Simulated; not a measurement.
**Nudged elastic band of WH3ClF2 (part 1 of 2)**

- system: WH3ClF2
- method: RKS PBE/def2-SVP

The run did not end well. It belongs to a series of runs on one base structure; here: band between the two ends.

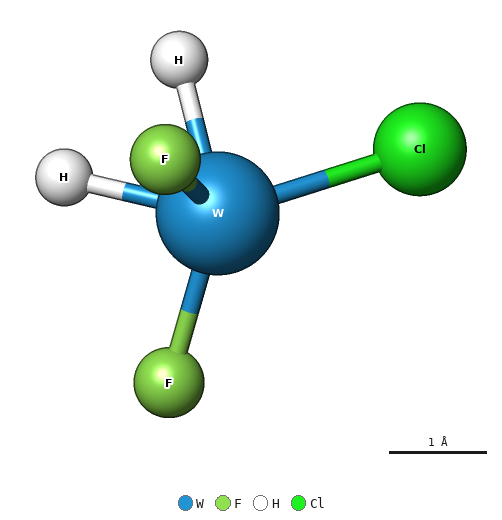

**Figure 1.** The starting structure (ball-and-stick view, seen at a tilt). Sticks mark near contacts.

**The input**
```yaml
crystal:
  periodic: [false, false, false]
  atoms:
    - { symbol: W, position_ang: [-0.125024, 0.283365, 0.39977] }
    - { symbol: F, position_ang: [0.528075, -0.212937, 2.095833] }
    - { symbol: H, position_ang: [1.41856, -0.138468, -0.108459] }
    - { symbol: F, position_ang: [0.371035, 1.99812, -0.202933] }
    - { symbol: Cl, position_ang: [-2.267065, -0.361067, -0.072387] }
    - { symbol: H, position_ang: [0.213709, -1.32635, 0.043838] }
    - { symbol: H, position_ang: [0.13031, -0.112663, -1.216161] }
basis:
  gaussian: { orbitals: def2-SVP }
hamiltonian:
  xc: pbe
neb:
  order_check: false
  images: 5
  f_tol: 0.05
  max_iterations: 60
  optimiser: fire
  climbing: true
  final_atoms:
    - { symbol: W, position_ang: [-0.2069599, 0.2384075, -0.26356838] }
    - { symbol: F, position_ang: [0.59382257, 0.17643297, 2.16499487] }
    - { symbol: H, position_ang: [0.96107932, -0.49536274, 1.56517951] }
    - { symbol: F, position_ang: [0.88826774, 1.70716547, -0.25964785] }
    - { symbol: Cl, position_ang: [-2.10498074, -0.68002799, 0.49236152] }
    - { symbol: H, position_ang: [0.7077328, -1.04504347, -0.85363853] }
    - { symbol: H, position_ang: [-0.56936181, 0.22842828, -1.90618014] }
  initial_path:
    images:
      - { positions_ang: [[-0.125024, 0.283365, 0.39977], [0.528075, -0.212937, 2.095833], [1.41856, -0.138468, -0.108459], [0.371035, 1.99812, -0.202933], [-2.267065, -0.361067, -0.072387], [0.213709, -1.32635, 0.043838], [0.13031, -0.112663, -1.216161]] }
      - { positions_ang: [[-0.08325276, 0.18833787, 0.26656863], [0.66110234, -0.13392101, 2.00672821], [1.52219235, -0.08633898, 0.20585592], [0.24374762, 1.94812556, -0.14206519], [-2.30793168, -0.24608209, -0.04920255], [0.14601446, -1.45809326, 0.03563238], [0.08772767, -0.08202809, -1.3840164]] }
      - { positions_ang: [[-0.04148152, 0.09331075, 0.13336726], [0.79412968, -0.05490503, 1.91762342], [1.62582471, -0.03420996, 0.52017085], [0.11646023, 1.89813112, -0.08119737], [-2.34879836, -0.13109718, -0.02601811], [0.07831993, -1.58983651, 0.02742675], [0.04514533, -0.05139319, -1.5518718]] }
      - { positions_ang: [[0.00028971, -0.00171638, 0.00016589], [0.92715702, 0.02411096, 1.82851863], [1.72945706, 0.01791906, 0.83448577], [-0.01082715, 1.84813668, -0.02032956], [-2.38966505, -0.01611227, -0.00283366], [0.01062539, -1.72157977, 0.01922113], [0.002563, -0.02075828, -1.7197272]] }
      - { positions_ang: [[-0.06879349, 0.07832491, -0.08774553], [0.81604554, 0.07488496, 1.94067737], [1.47333115, -0.15317487, 1.07805035], [0.28887115, 1.80114628, -0.10010232], [-2.29477028, -0.23741751, 0.1622314], [0.24299453, -1.49606767, -0.27173209], [-0.1880786, 0.06230391, -1.78187818]] }
      - { positions_ang: [[-0.13787669, 0.1583662, -0.17565696], [0.70493405, 0.12565896, 2.05283612], [1.21720524, -0.3242688, 1.32161493], [0.58856945, 1.75415587, -0.17987508], [-2.19987551, -0.45872275, 0.32729646], [0.47536367, -1.27055557, -0.56268531], [-0.37872021, 0.14536609, -1.84402916]] }
      - { positions_ang: [[-0.2069599, 0.2384075, -0.26356838], [0.59382257, 0.17643297, 2.16499487], [0.96107932, -0.49536274, 1.56517951], [0.88826774, 1.70716547, -0.25964785], [-2.10498074, -0.68002799, 0.49236152], [0.7077328, -1.04504347, -0.85363853], [-0.56936181, 0.22842828, -1.90618014]] }
```

Launch command:
```bash
dft run input.yaml --threads 2 --pin off --max-ram 3072MiB --backend cpu --events-out ev --progress --plain --runs-dir out
```

**Output**
```
Engine: dft, aarch64-unknown-linux-gnu
Functional definition: PBE
  parameter kappa = 0.804
  parameter beta = 0.06672455060314922
  exchange = pbe_x(kappa = kappa, mu = beta*pi^2/3)
  correlation = pbe_c(beta = beta)
972 factors; their error is unknown
mean field evaluation 1: about -19811.4529 eV, gradient 4.8e1 eV
mean field evaluation 2: about -19755.2343 eV, gradient 1.8e2 eV
mean field evaluation 4: about -19815.7429 eV, gradient 1.1e1 eV
mean field evaluation 8: about -19815.9999 eV, gradient 1.1e-1 eV
mean field evaluation 16: about -19815.9353 eV, gradient 1.9e-3 eV
mean field -19815.93527674 eV, -728.2221896968 hartree, gradient 6.2e-5 eV, S^2 0.000000; 0 other end points of the search recorded, 0 dependent functions left out
the calculation of the forces begins
reference -19815.93534026 eV, -728.2221920311 hartree; 26, 26 occupied and 67, 67 virtual orbitals, 972 factors
972 factors; their error is unknown
mean field evaluation 32: about -19814.2744 eV, gradient 5.5e-2 eV
mean field -19814.27437073 eV, -728.1611525269 hartree, gradient 2.2e-5 eV, S^2 0.000000; 0 other end points of the search recorded, 0 dependent functions left out
[... from here on the field's lines of each further geometry are left out, up to the last ...]
NEB iter   1: max|band force component| = 4.589e0 eV/Å  barrier→ = 4.7615 eV  barrier← = 3.1006 eV  Δτ_max = 0.0715 Å  (487 SCF iters)
NEB iter   2: max|band force component| = 2.252e0 eV/Å  barrier→ = 4.4101 eV  barrier← = 2.7492 eV  Δτ_max = 0.1045 Å  (204 SCF iters)
NEB iter   3: max|band force component| = 2.658e0 eV/Å  barrier→ = 3.8193 eV  barrier← = 2.1584 eV  Δτ_max = 0.0109 Å  (208 SCF iters)
NEB iter   4: max|band force component| = 1.965e0 eV/Å  barrier→ = 3.7574 eV  barrier← = 2.0965 eV  Δτ_max = 0.0192 Å  (175 SCF iters)
NEB iter   5: max|band force component| = 1.892e0 eV/Å  barrier→ = 3.6320 eV  barrier← = 1.9710 eV  Δτ_max = 0.0256 Å  (172 SCF iters)
NEB iter   6: max|band force component| = 1.873e0 eV/Å  barrier→ = 3.4400 eV  barrier← = 1.7791 eV  Δτ_max = 0.0083 Å  (186 SCF iters)
NEB iter   7: max|band force component| = 1.870e0 eV/Å  barrier→ = 3.3812 eV  barrier← = 1.7203 eV  Δτ_max = 0.0165 Å  (179 SCF iters)
NEB iter   8: max|band force component| = 1.857e0 eV/Å  barrier→ = 3.2750 eV  barrier← = 1.6141 eV  Δτ_max = 0.0248 Å  (175 SCF iters)
NEB iter   9: max|band force component| = 1.822e0 eV/Å  barrier→ = 3.2553 eV  barrier← = 1.5944 eV  Δτ_max = 0.0327 Å  (175 SCF iters)
NEB iter  10: max|band force component| = 1.721e0 eV/Å  barrier→ = 3.2285 eV  barrier← = 1.5676 eV  Δτ_max = 0.0400 Å  (175 SCF iters)
NEB iter  11: max|band force component| = 1.600e0 eV/Å  barrier→ = 3.1942 eV  barrier← = 1.5332 eV  Δτ_max = 0.0459 Å  (173 SCF iters)
NEB iter  12: max|band force component| = 1.535e0 eV/Å  barrier→ = 3.1522 eV  barrier← = 1.4913 eV  Δτ_max = 0.0553 Å  (181 SCF iters)
NEB iter  13: max|band force component| = 1.261e0 eV/Å  barrier→ = 3.0974 eV  barrier← = 1.4365 eV  Δτ_max = 0.0630 Å  (178 SCF iters)
NEB iter  14: max|band force component| = 1.015e0 eV/Å  barrier→ = 3.0290 eV  barrier← = 1.3680 eV  Δτ_max = 0.0702 Å  (176 SCF iters)
NEB iter  15: max|band force component| = 1.124e0 eV/Å  barrier→ = 2.9486 eV  barrier← = 1.2877 eV  Δτ_max = 0.0769 Å  (175 SCF iters)
NEB iter  16: max|band force component| = 1.050e0 eV/Å  barrier→ = 2.8614 eV  barrier← = 1.2005 eV  Δτ_max = 0.0094 Å  (172 SCF iters)
NEB iter  17: max|band force component| = 9.326e-1 eV/Å  barrier→ = 2.8566 eV  barrier← = 1.1957 eV  Δτ_max = 0.0180 Å  (176 SCF iters)
NEB iter  18: max|band force component| = 7.163e-1 eV/Å  barrier→ = 2.8467 eV  barrier← = 1.1857 eV  Δτ_max = 0.0251 Å  (173 SCF iters)
NEB iter  19: max|band force component| = 6.439e-1 eV/Å  barrier→ = 2.8302 eV  barrier← = 1.1693 eV  Δτ_max = 0.0303 Å  (169 SCF iters)
NEB iter  20: max|band force component| = 5.459e-1 eV/Å  barrier→ = 2.8050 eV  barrier← = 1.1441 eV  Δτ_max = 0.0340 Å  (170 SCF iters)
NEB iter  21: max|band force component| = 1.336e0 eV/Å  barrier→ = 2.7681 eV  barrier← = 1.1071 eV  CI = image 4  Δτ_max = 0.0365 Å  (169 SCF iters)
NEB iter  22: max|band force component| = 1.288e0 eV/Å  barrier→ = 2.7841 eV  barrier← = 1.1232 eV  CI = image 4  Δτ_max = 0.0411 Å  (168 SCF iters)
NEB iter  23: max|band force component| = 1.227e0 eV/Å  barrier→ = 2.8653 eV  barrier← = 1.2044 eV  CI = image 4  Δτ_max = 0.0570 Å  (181 SCF iters)
NEB iter  24: max|band force component| = 1.048e0 eV/Å  barrier→ = 3.0113 eV  barrier← = 1.3504 eV  CI = image 4  Δτ_max = 0.0794 Å  (174 SCF iters)
NEB iter  25: max|band force component| = 1.045e0 eV/Å  barrier→ = 3.1265 eV  barrier← = 1.4656 eV  CI = image 4  Δτ_max = 0.0162 Å  (179 SCF iters)
NEB iter  26: max|band force component| = 9.660e-1 eV/Å  barrier→ = 3.0973 eV  barrier← = 1.4364 eV  CI = image 4  Δτ_max = 0.0313 Å  (174 SCF iters)
NEB iter  27: max|band force component| = 8.339e-1 eV/Å  barrier→ = 3.0241 eV  barrier← = 1.3632 eV  CI = image 4  Δτ_max = 0.0438 Å  (190 SCF iters)
NEB iter  28: max|band force component| = 9.311e-1 eV/Å  barrier→ = 2.8794 eV  barrier← = 1.2185 eV  CI = image 4  Δτ_max = 0.0539 Å  (178 SCF iters)
NEB iter  29: max|band force component| = 1.053e0 eV/Å  barrier→ = 2.6379 eV  barrier← = 0.9769 eV  CI = image 4  Δτ_max = 0.0700 Å  (179 SCF iters)
NEB iter  30: max|band force component| = 1.099e0 eV/Å  barrier→ = 2.3058 eV  barrier← = 0.6449 eV  CI = image 4  Δτ_max = 0.0203 Å  (168 SCF iters)
NEB iter  31: max|band force component| = 1.172e0 eV/Å  barrier→ = 2.2422 eV  barrier← = 0.5813 eV  CI = image 4  Δτ_max = 0.0382 Å  (173 SCF iters)
NEB iter  32: max|band force component| = 1.288e0 eV/Å  barrier→ = 2.1340 eV  barrier← = 0.4731 eV  CI = image 4  Δτ_max = 0.0563 Å  (176 SCF iters)
NEB iter  33: max|band force component| = 1.367e0 eV/Å  barrier→ = 2.0055 eV  barrier← = 0.3446 eV  CI = image 4  Δτ_max = 0.0758 Å  (175 SCF iters)
NEB iter  34: max|band force component| = 1.300e0 eV/Å  barrier→ = 1.8794 eV  barrier← = 0.2185 eV  CI = image 4  Δτ_max = 0.0947 Å  (173 SCF iters)
NEB iter  35: max|band force component| = 6.843e-1 eV/Å  barrier→ = 1.8395 eV  barrier← = 0.1786 eV  CI = image 5  Δτ_max = 0.0953 Å  (174 SCF iters)
NEB iter  36: max|band force component| = 6.762e-1 eV/Å  barrier→ = 1.8131 eV  barrier← = 0.1522 eV  CI = image 5  Δτ_max = 0.0095 Å  (176 SCF iters)
NEB iter  37: max|band force component| = 5.753e-1 eV/Å  barrier→ = 1.8156 eV  barrier← = 0.1547 eV  CI = image 5  Δτ_max = 0.0176 Å  (171 SCF iters)
NEB iter  38: max|band force component| = 4.666e-1 eV/Å  barrier→ = 1.8218 eV  barrier← = 0.1609 eV  CI = image 5  Δτ_max = 0.0264 Å  (170 SCF iters)
NEB iter  39: max|band force component| = 5.151e-1 eV/Å  barrier→ = 1.8319 eV  barrier← = 0.1710 eV  CI = image 5  Δτ_max = 0.0362 Å  (168 SCF iters)
NEB iter  40: max|band force component| = 5.741e-1 eV/Å  barrier→ = 1.8458 eV  barrier← = 0.1849 eV  CI = image 5  Δτ_max = 0.0461 Å  (168 SCF iters)
NEB iter  41: max|band force component| = 5.976e-1 eV/Å  barrier→ = 1.8639 eV  barrier← = 0.2030 eV  CI = image 5  Δτ_max = 0.0557 Å  (165 SCF iters)
NEB iter  42: max|band force component| = 5.425e-1 eV/Å  barrier→ = 1.8867 eV  barrier← = 0.2257 eV  CI = image 5  Δτ_max = 0.0715 Å  (163 SCF iters)
NEB iter  43: max|band force component| = 4.842e-1 eV/Å  barrier→ = 1.9169 eV  barrier← = 0.2560 eV  CI = image 5  Δτ_max = 0.0877 Å  (163 SCF iters)
NEB iter  44: max|band force component| = 5.003e-1 eV/Å  barrier→ = 1.9543 eV  barrier← = 0.2934 eV  CI = image 5  Δτ_max = 0.1013 Å  (168 SCF iters)
NEB iter  45: max|band force component| = 5.500e-1 eV/Å  barrier→ = 1.9992 eV  barrier← = 0.3383 eV  CI = image 5  Δτ_max = 0.1081 Å  (167 SCF iters)
NEB iter  46: max|band force component| = 6.338e-1 eV/Å  barrier→ = 2.0467 eV  barrier← = 0.3858 eV  CI = image 5  Δτ_max = 0.1348 Å  (179 SCF iters)
NEB iter  47: max|band force component| = 6.961e-1 eV/Å  barrier→ = 2.0868 eV  barrier← = 0.4259 eV  CI = image 5  Δτ_max = 0.1764 Å  (186 SCF iters)
NEB iter  48: max|band force component| = 6.092e-1 eV/Å  barrier→ = 2.1410 eV  barrier← = 0.4801 eV  CI = image 5  Δτ_max = 0.2000 Å  (182 SCF iters)
NEB iter  49: max|band force component| = 1.038e0 eV/Å  barrier→ = 2.2906 eV  barrier← = 0.6297 eV  CI = image 5  Δτ_max = 0.0756 Å  (183 SCF iters)
NEB iter  50: max|band force component| = 2.232e0 eV/Å  barrier→ = 2.1846 eV  barrier← = 0.5237 eV  CI = image 5  Δτ_max = 0.0345 Å  (176 SCF iters)
NEB iter  51: max|band force component| = 5.382e-1 eV/Å  barrier→ = 2.1707 eV  barrier← = 0.5098 eV  CI = image 5  Δτ_max = 0.0096 Å  (172 SCF iters)
NEB iter  52: max|band force component| = 5.208e-1 eV/Å  barrier→ = 2.1587 eV  barrier← = 0.4978 eV  CI = image 5  Δτ_max = 0.0187 Å  (168 SCF iters)
NEB iter  53: max|band force component| = 5.193e-1 eV/Å  barrier→ = 2.1378 eV  barrier← = 0.4769 eV  CI = image 5  Δτ_max = 0.0267 Å  (166 SCF iters)
NEB iter  54: max|band force component| = 5.153e-1 eV/Å  barrier→ = 2.1132 eV  barrier← = 0.4523 eV  CI = image 5  Δτ_max = 0.0329 Å  (164 SCF iters)
NEB iter  55: max|band force component| = 5.187e-1 eV/Å  barrier→ = 2.0898 eV  barrier← = 0.4289 eV  CI = image 5  Δτ_max = 0.0400 Å  (163 SCF iters)
NEB iter  56: max|band force component| = 5.371e-1 eV/Å  barrier→ = 2.0705 eV  barrier← = 0.4096 eV  CI = image 5  Δτ_max = 0.0478 Å  (163 SCF iters)
NEB iter  57: max|band force component| = 5.375e-1 eV/Å  barrier→ = 2.0552 eV  barrier← = 0.3943 eV  CI = image 5  Δτ_max = 0.0614 Å  (165 SCF iters)
NEB iter  58: max|band force component| = 5.121e-1 eV/Å  barrier→ = 2.0401 eV  barrier← = 0.3792 eV  CI = image 5  Δτ_max = 0.0768 Å  (163 SCF iters)
NEB iter  59: max|band force component| = 4.533e-1 eV/Å  barrier→ = 2.0212 eV  barrier← = 0.3603 eV  CI = image 5  Δτ_max = 0.0931 Å  (173 SCF iters)
the calculation of the forces begins
reference -19815.30918251 eV, -728.1991811581 hartree; 26, 26 occupied and 67, 67 virtual orbitals, 972 factors
these checks for a lower state are left out or cut short: starts, cluster_reference, orbital_swaps, neighbouring_geometries, increment
972 factors; their error is unknown
mean field evaluation 2336: about -19813.9402 eV, gradient 2.0e-3 eV
mean field -19813.94016195 eV, -728.1488705806 hartree, gradient 2.1e-5 eV, S^2 0.000000; 0 other end points of the search recorded, 0 dependent functions left out
the calculation of the forces begins
reference -19813.94022344 eV, -728.1488728405 hartree; 26, 26 occupied and 67, 67 virtual orbitals, 972 factors
NEB iter  60: max|band force component| = 5.340e-1 eV/Å  barrier→ = 1.9951 eV  barrier← = 0.3342 eV  CI = image 5  Δτ_max = 0.0154 Å  (169 SCF iters)
```

Time and hardware: the PBE/def2-SVP path search behind this (7 atoms in its input) lasted 10 min of wall time on 2 threads of Arm Neoverse V1, with a peak memory of 0.13 GiB. The host was shared, so the time is rough. The program was a development build.
